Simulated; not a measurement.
# CCH3 on Nb(110), longbridge start, 2x2 cell: work function, bands and core levels, part 4 of 5

What would XPS and UPS show for CCH3 on Nb(110), longbridge start, 2x2 cell?

DFT, PBE, plane-wave PAW, default files, scalar-relativistic.

So far, work function, upper face (eV): step 2 (the clean face) 4.48; step 3 (relaxation) 3.91.

## (4) Bands by layer (continued)

The intensity has structure finer than the step of the table below, so its rows give means over 2 eV, whole bins alone (the curve runs from -30.0 to 1.43 eV). Peaks (eV: height): C K -6.1: 98.6, -5.0: 52.7, -2.0: 37.0; C K, E along x -6.1: 142, -2.0: 69.8; C K, E along y -6.2: 144, -2.6: 40.6; C K, E along z -9.4: 41.5, -5.0: 134; Nb L-beta2 -1.3: 99.9.

Shapes are the site's partial DOS without matrix elements, which overweights lines from ligand s bands. The intensity by emission energy less the core level's binding energy, zero at the Fermi level; means over each step; values in % of the unpolarised maximum:

| emission energy less the core level's binding energy (eV) | C K | C K, E along x | C K, E along y | C K, E along z | Nb L-beta2 |
| --- | --- | --- | --- | --- | --- |
| -28 | 0.0624 | 0.0694 | 0.0387 | 0.0791 | 0.247 |
| -26 | 0.0614 | 0.0533 | 0.0449 | 0.0859 | 0.250 |
| -24 | 0.0742 | 0.0581 | 0.0548 | 0.110 | 0.283 |
| -22 | 0.0969 | 0.0703 | 0.0689 | 0.151 | 0.336 |
| -20 | 0.137 | 0.0901 | 0.0894 | 0.232 | 0.413 |
| -18 | 0.226 | 0.122 | 0.121 | 0.434 | 0.525 |
| -16 | 0.639 | 0.185 | 0.173 | 1.56 | 0.705 |
| -14 | 2.32 | 0.330 | 0.269 | 6.35 | 0.988 |
| -12 | 1.12 | 0.484 | 0.479 | 2.40 | 1.39 |
| -10 | 7.30 | 1.20 | 1.11 | 19.6 | 2.31 |
| -8 | 6.58 | 5.72 | 5.91 | 8.10 | 3.88 |
| -6 | 53.6 | 63.0 | 63.6 | 34.2 | 9.01 |
| -4 | 20.7 | 9.23 | 15.7 | 37.2 | 34.1 |
| -2 | 26.9 | 39.4 | 32.9 | 8.53 | 87.0 |
| 0 | 8.27 | 12.3 | 8.58 | 3.57 | 63.4 |

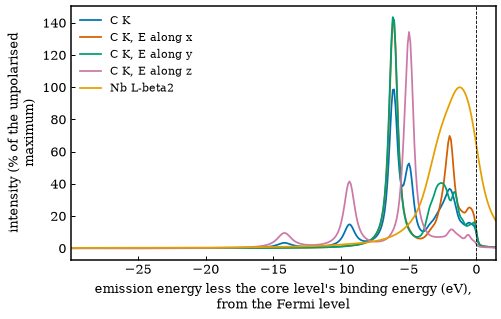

Intensity against emission energy less the core level's binding energy.

Window up to 1.5 eV; the window's lower edge cuts through Nb 4p, whose entries are artefacts of the cut. Shell moments, by row:

| element | shell | occupied states an atom | centre of occupied part (eV) | rms width of occupied part (eV) | centre up to the window's top (eV) | rms width up to the window's top (eV) |
| --- | --- | --- | --- | --- | --- | --- |
| H | 1s | 0.8019 | -7.487 | 3.88 | -7.258 | 4.059 |
| C | 2s | 1.116 | -11.66 | 3.311 | -11.38 | 3.763 |
| C | 2p | 3.251 | -5.056 | 2.756 | -4.719 | 2.988 |
| Nb | 5s | 0.6932 | -2.956 | 2.252 | -2.354 | 2.465 |
| Nb | 4p | 1.166 | -29.88 | 0.1003 | -29.88 | 0.1003 |
| Nb | 5p* | 0.1267 | -2.004 | 2.029 | -0.749 | 2.087 |
| Nb | 4d | 4.177 | -1.671 | 1.535 | -1.13 | 1.705 |

Shapes are the site's partial DOS without matrix elements, which overweights lines from ligand s bands. Emission peaks, by row:

| line | energy (eV) | height (%) |
| --- | --- | --- |
| C K | -9.35 | 14.9 |
| C K | -6.1 | 100 |
| C K | -5 | 52.86 |
| C K | -1.95 | 36.99 |
| C K | -0.55 | 15.98 |
| C K, E along x | -6.1 | 143.5 |
| C K, E along x | -1.95 | 70.09 |
| C K, E along x | -0.5 | 25.45 |
| C K, E along y | -6.15 | 145.3 |
| C K, E along y | -2.55 | 40.58 |
| C K, E along y | -1.6 | 35.44 |
| C K, E along y | -0.15 | 16.27 |
| C K, E along z | -14.2 | 9.542 |
| C K, E along z | -9.4 | 41.55 |
| C K, E along z | -4.95 | 134.6 |
| C K, E along z | -1.85 | 11.84 |
| C K, E along z | -0.6 | 8.488 |
| Nb L-beta2 | -1.25 | 100 |

The spectra weight each projected shell by its atomic cross section (Dirac–Hartree–Slater) and angular factor, for linear light with the analyser at 0° from the polarisation. Broadening, on top of any smearing of the DOS itself: a Gaussian of 0.1 eV and a Lorentzian of 0.1 eV plus 0.08 times the binding energy (full widths), Fermi edge at 77 K. Each atom is damped by exp[−depth/(λ cos θ)], θ = 0° from the normal, λ from the universal curve. Curves are cut 10 eV under the photon energy, above any shell that the free atom's threshold puts out of reach, or at the lower edge of the window: 11.2 eV at 21.2 eV, 30 eV at 40.8 eV, 30 eV at 100 eV, 30 eV at 1486.7 eV and 30 eV at 9251.7 eV. A star in tables and legends marks shells that hold the states left over by the projection (0.8 % of the filled ones), a stand-in for orbitals that the files don't project on. Dipole terms alone, which is rough above 3 keV; no background, satellites or final-state effects.

How the area divides among the shells (%):

| shell | 21.2 eV | 40.8 eV | 100 eV | 1486.7 eV | 9251.7 eV |
| --- | --- | --- | --- | --- | --- |
| H 1s | 3.3 | 3.0 | 4.5 | 0.0 | 0.0 |
| C 2s | 0.5 | 5.3 | 38.9 | 1.6 | 1.1 |
| C 2p | 12.4 | 19.6 | 40.6 | 0.1 | 0.0 |
| Nb 5s | 0.1 | 0.4 | 5.0 | 3.8 | 19.6 |
| Nb 4p | 0.0 | 9.4 | 6.4 | 39.8 | 66.1 |
| Nb 4d | 83.5 | 62.3 | 4.5 | 54.5 | 12.9 |

The window's lower edge cuts through Nb 4p, so the shares at energies that reach it are artefacts of the cut.

Cross sections used, in Mb an electron:

| shell | 21.2 eV | 40.8 eV | 100 eV | 1486.7 eV | 9251.7 eV |
| --- | --- | --- | --- | --- | --- |
| H 1s | 1.9 | 0.29 | 0.019 | 3.0e-6 | 6.0e-9 |
| C 2s | 0.58 | 0.56 | 0.18 | 3.1e-4 | 1.3e-6 |
| C 2p | 2.7 | 0.84 | 0.079 | 9.8e-6 | 6.5e-9 |
| Nb 5s | 0.024 | 0.027 | 0.014 | 2.0e-4 | 5.1e-6 |
| Nb 4p | - | 0.81 | 0.070 | 0.0026 | 2.7e-5 |
| Nb 4d | 5.1 | 1.1 | 0.023 | 6.5e-4 | 1.1e-6 |

Regions along c: top from 15.1 to 21.7 Å, middle from 10.0 to 15.1 Å, bottom from 3.5 to 9.9 Å. The top region begins above the slab's first layer, so it holds the added atoms alone, and the space between regions isn't listed.

The largest force component on a free atom is 0.032 eV/Å, a little over the usual target of 0.03 eV/Å. At the Fermi level the DOS is 22.69 states/eV a cell, and on the broadened curves Nb 4d holds 83 % of the total there.

## (5) Core levels by total-energy differences

XPS shifts tell sites apart. Each chosen atom gets a core hole in a self-consistent pass of its own.

input.yaml reads:

```yaml
crystal:
  lattice:
    - [6.62, 0.0, 0.0]
    - [3.31, 4.6810468915, 0.0]
    - [0.0, 0.0, 24.9015703372]
  atoms:
    - { symbol: H, position: [0.4292983412, -6.95368e-05, 0.7070191987] }
    - { symbol: H, position: [0.1032518344, 0.1893259972, 0.7118354236] }
    - { symbol: H, position: [0.2923782033, 0.8108321199, 0.7118439113] }
    - { symbol: C_h, position: [0.2700568941, 2.15504e-05, 0.6937599228] }
    - { symbol: C_h, position: [0.2486348548, 5.2751e-06, 0.6330502274] }
    - { symbol: Nb, position: [-0.005095105, -1.73763e-05, 0.5814270742] }
    - { symbol: Nb_h, position: [0.5029514373, -1.79991e-05, 0.5808549818] }
    - { symbol: Nb_h, position: [0.011569852, 0.4744901721, 0.5812771664] }
    - { symbol: Nb, position: [0.4860747647, 0.5254769444, 0.5812753734] }
    - { symbol: Nb, position: [0.7498828132, 0.4994735027, 0.4897109251] }
    - { symbol: Nb, position: [0.2493961765, 0.5004501759, 0.4897106425] }
    - { symbol: Nb, position: [0.7490998335, -3.87323e-05, 0.4889159828] }
    - { symbol: Nb, position: [0.2498259758, -3.5709e-05, 0.4886415694] }
    - { symbol: Nb_h, position: [0.0, 0.0, 0.395176823] }
    - { symbol: Nb, position: [0.5, 0.0, 0.395176823] }
    - { symbol: Nb, position: [0.0, 0.5, 0.395176823] }
    - { symbol: Nb, position: [0.5, 0.5, 0.395176823] }
    - { symbol: Nb, position: [0.75, 0.5, 0.301185825] }
    - { symbol: Nb, position: [0.25, 0.5, 0.301185825] }
    - { symbol: Nb, position: [0.75, 0.0, 0.301185825] }
    - { symbol: Nb, position: [0.25, 0.0, 0.301185825] }
kpoints:
  mp_grid: { grid: [8, 8, 1] }
scf:
  occupations: { method: fermi_dirac, width: 0.05 }
  n_extra_bands: 16
hamiltonian:
  xc: pbe
  pseudopotentials: { kind: paw }
output:
  forces: true
  write_potential: true
  volumetric_format: []
  core_levels:
    shells: { C_h: "1s", Nb_h: "3d" }
    counted_from: fermi_level
    add_spin: false
efield:
  axis: 3
  dipole_correction: true
```

The run is started by

```console
$ dft run input.yaml --threads 8 --pin off --max-ram 20480MiB --backend cpu --events-out ev --progress --plain --runs-dir out
```

Numbers of over 12 decimals in the logs are rounded to 6 here.

What it wrote:

```text
[...]
Crystal: 21 atoms, lattice volume = 771.663 Å³
Basis set: ecut = 420 eV, 15131 PW (Γ), exchange–correlation on 90×80×360 points (8 copies of the dense FFT grid, shifted against one another)
Bands: 126, of which v1, the nominal top of the filled ones, is band 110 counted from 1 (109 counted from 0)
Symmetry: 1 space group operations
[...]
k-points: 34 of 64 (time reversal used)
[...]
SCF iter   1: F=—  HF=-73379.413087 eV  |F-HF|=—  |Δ(HF+E_count)|=         —  Δρ=9.54e-3  dr2=1.35e1  ethr=1.77e-3  p=0.110 e·Å  D=2.58e-2 V/Å  ΔV_dip=-0.64 eV  dr2_dipole=1.18e0  V_vac-E_F(+/−)=4.28/4.92 eV  ⟨swp⟩=8.2  Hψ=18497  notcnv=0  defer=11
[...]
SCF iter   9: F=-73379.017768 eV  HF=-73379.017768 eV  |F-HF|=3.14e-9  |Δ(HF+E_count)|=   3.70e-8  Δρ=9.72e-7  dr2=2.10e-8  ethr=4.57e-11  p=0.109 e·Å  D=2.56e-2 V/Å  ΔV_dip=-0.64 eV  dr2_dipole=5.15e-10  V_vac-E_F(+/−)=3.90/4.54 eV  ⟨swp⟩=8.5  Hψ=30974  notcnv=0
[...]
SCF 1 converged in 9 iterations: F = -73379.017768 eV  dr2 = 2.10e-8
[...]
── core hole 1/5: 1s of C_h 3 ──
── 1s of C_h 3: 283.729 eV over the cell without the hole, in 15 iterations ──
── core hole 2/5: 1s of C_h 4 ──
── 1s of C_h 4: 281.616 eV over the cell without the hole, in 11 iterations ──
── core hole 3/5: 3d of Nb_h 6 ──
── 3d of Nb_h 6: 201.473 eV over the cell without the hole, in 11 iterations ──
── core hole 4/5: 3d of Nb_h 7 ──
── 3d of Nb_h 7: 201.615 eV over the cell without the hole, in 11 iterations ──
── core hole 5/5: 3d of Nb_h 13 ──
── 3d of Nb_h 13: 201.410 eV over the cell without the hole, in 11 iterations ──
SCF converged after 9 iterations
Free energy (F): -73379.017768 eV
[...]
Internal energy: -73378.833495 eV  (E = F + TS)
E sigma→0 (E₀):  -73378.925632 eV
Entropy (-TS):   -0.184273 eV (-8.775 meV/atom)
Fermi energy:    4.483538 eV
Dipole field:    D = 0.025603 V/Å  (p = 0.109183 e·Å, saw-weighted, corrected)
Work function:   Φ+ = 3.9033 eV   Φ− = 4.5406 eV
[...]
--- Forces (eV/Å), atoms counted from 1 ---
  atom   1  H        0.00660799    -0.00002121     0.00912921
  atom   2  H        0.00268229    -0.00335611     0.00642975
  atom   3  H        0.00270451     0.00335383     0.00635811
  atom   4  C_h     -0.00532918     0.00004427    -0.00310692
  atom   5  C_h      0.00077968     0.00001293    -0.03161075
  atom   6  Nb      -0.01943276    -0.00028586     0.02460260
  atom   7  Nb_h     0.02352081    -0.00030660     0.00844991
  atom   8  Nb_h    -0.00125749     0.01984235    -0.00339659
  atom   9  Nb      -0.00120538    -0.02004025    -0.00332631
  atom  10  Nb       0.00295843    -0.00256761     0.01358334
  atom  11  Nb       0.00297481     0.00373605     0.01360600
  atom  12  Nb      -0.00492670     0.00039243    -0.03214675
  atom  13  Nb      -0.00205712     0.00049871    -0.00335295
  atom  14  Nb_h    -0.01368323    -0.00032557    -0.48921977
  atom  15  Nb      -0.00859858    -0.00032722    -0.50021177
  atom  16  Nb      -0.00074163    -0.01428438    -0.31330727
  atom  17  Nb      -0.00073691     0.01358136    -0.31340463
  atom  18  Nb       0.00424264    -0.00890210     0.39817199
  atom  19  Nb       0.00433502     0.00896347     0.39817426
  atom  20  Nb       0.00199408     0.00000614     0.37070626
  atom  21  Nb       0.00516754    -0.00000892     0.44392310
  max |Σ_I F_I| component: 5.08e-5 eV/Å
--- Band table (eV; the first three rows and the last of 34) ---
  k-point 0: bands = [... 106 lower, 4.6418, 4.7070, 4.8657, 4.9481, 4.9791, 5.2789, 5.3223, 6.0989, ... 12 higher]
  k-point 1: bands = [... 106 lower, 4.6365, 4.6907, 4.7113, 4.8455, 4.9218, 5.1157, 5.2287, 5.6498, ... 12 higher]
  k-point 2: bands = [... 106 lower, 4.4620, 4.5521, 4.5705, 4.6877, 4.8029, 4.9004, 4.9854, 5.0691, ... 12 higher]
  k-point 33: bands = [... 106 lower, 4.0744, 4.1348, 4.1441, 4.1801, 4.2089, 4.3380, 4.6217, 4.7026, ... 12 higher]
--- Core levels from the Fermi level (as output.core_levels.counted_from types it; a hole's nearest image at 5.7 Å) ---
  the holes have no spin, as output.core_levels.add_spin types it
  atom         alike  shell      binding/eV   shift/eV difference/eV images/eV   SCF
  C_h 3            1     1s         283.729     +0.000       283.729         –    15
  C_h 4            1     1s         281.616     -2.113       281.616         –    11
  Nb_h 6           1     3d         201.473     +0.000       201.473         –    11
  Nb_h 7           1     3d         201.615     +0.142       201.615         –    11
  Nb_h 13          1     3d         201.410     -0.064       201.410         –    11
  the dataset of C_h with a 1s hole: scattering error 0.003 eV (0.001 eV in the local channel); free atom: scalar-relativistic, large and small components
  the dataset of Nb_h with a 3d hole: scattering error 0.003 eV; free atom: scalar-relativistic, large and small components
  the two lines of Nb_h's 3d: 3d3/2 +1.656 eV and 3d5/2 -1.104 eV off its levels, 2 : 3 in strength
```

Wall time 2.6 min (8 threads of AMD EPYC 9R45, shared host); peak memory 5.1 GiB; 20 min of CPU time.

Levels are total-energy differences with one electron taken from the core. The electron goes to the Fermi level, so the difference is a binding energy from E_F. The hole's nearest image is 5.7 Å away, and the holes carry no spin, so absolute levels are rough.

| atom | region | shell | level (eV) | shift (eV) | potential at nucleus, shift (V) | j lines (eV) | doubts |
| --- | --- | --- | --- | --- | --- | --- | --- |
| C4 | adsorbate | 1s | 283.73 | +2.11 | +0.14 | - | - |
| C5 | adsorbate | 1s | 281.62 | +0.00 | +0.00 | - | - |
| Nb7 | layer 1 | 3d | 201.47 | +0.06 | +0.11 | 203.13 / 200.37 | - |
| Nb8 | layer 1 | 3d | 201.61 | +0.21 | +0.45 | 203.27 / 200.51 | - |
| Nb14 | layer 3 | 3d | 201.41 | +0.00 | +0.00 | 203.07 / 200.31 | - |

Levels of p, d and f shells are means over their two j lines, weighted by degeneracy; the splitting comes from the atom's own solve. Shifts count from the last listed atom of each element. A higher potential at the nucleus binds core electrons more tightly, so that column is a rough initial-state shift.

The intensity has structure finer than the step of the table below, so its rows give means over 0.25 eV, whole bins alone (the curve runs from 280 to 285 eV). Peaks (eV: height): 281.614: 100, 283.732: 100.

The C 1s lines of the listed atoms alone (other atoms of the cell aren't counted), as Gaussians 0.3 eV wide, no depth weighting. The intensity by C 1s level; means over each step:

| C 1s level (eV) | intensity (%) |
| --- | --- |
| 281.00 | 0.00797 |
| 281.25 | 3.80 |
| 281.50 | 63.7 |
| 281.75 | 57.5 |
| 282.00 | 2.74 |
| 282.25 | 0.00439 |
| 282.50 | 0 |
| 282.75 | 0 |
| 283.00 | 1.5e-4 |
| 283.25 | 0.365 |
| 283.50 | 26.2 |
| 283.75 | 85.0 |
| 284.00 | 16.1 |
| 284.25 | 0.128 |
| 284.50 | 0 |

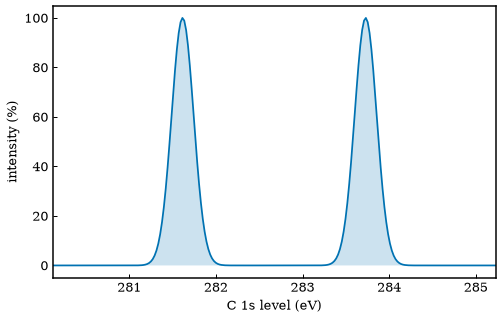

Intensity against C 1s level.

The intensity has structure finer than the step of the table below, so its rows give means over 0.5 eV, whole bins alone (the curve runs from 199 to 205 eV). Peaks (eV: height): 200.40: 100, 203.15: 66.7.

The Nb 3d lines of the listed atoms alone (other atoms of the cell aren't counted), as Gaussians 0.5 eV wide, no depth weighting. Intensity against Nb 3d level; means over each step:

| Nb 3d level (eV) | intensity (%) |
| --- | --- |
| 199.5 | 0.251 |
| 200.0 | 30.4 |
| 200.5 | 77.7 |
| 201.0 | 7.11 |
| 201.5 | 0.0106 |
| 202.0 | 0.00206 |
| 202.5 | 2.89 |
| 203.0 | 47.9 |
| 203.5 | 25.8 |
| 204.0 | 0.375 |
| 204.5 | 0 |

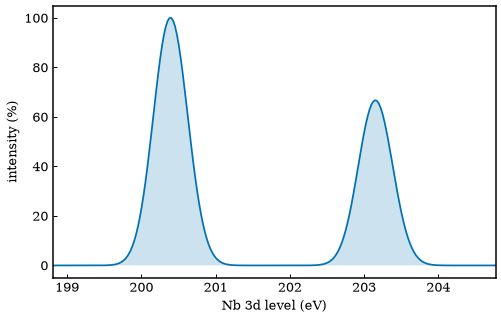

Intensity, plotted against Nb 3d level.

(Part 4 of 5 ends here.)

[Logs are printed without paths, hosts, clocks, repeated set-up lines and the standing remarks that a program may print on its own settings, such as how far it seeks lower states.]

[Hosts, paths, dates, database ids (printed as entryN), source tags and the programs' standing remarks are cut or masked in the printed files.]

[Maps of the electrostatic potential energy from the program leave out the sawtooth potential of an applied field or a dipole correction, so their vacuum need not be flat; work functions include it.]
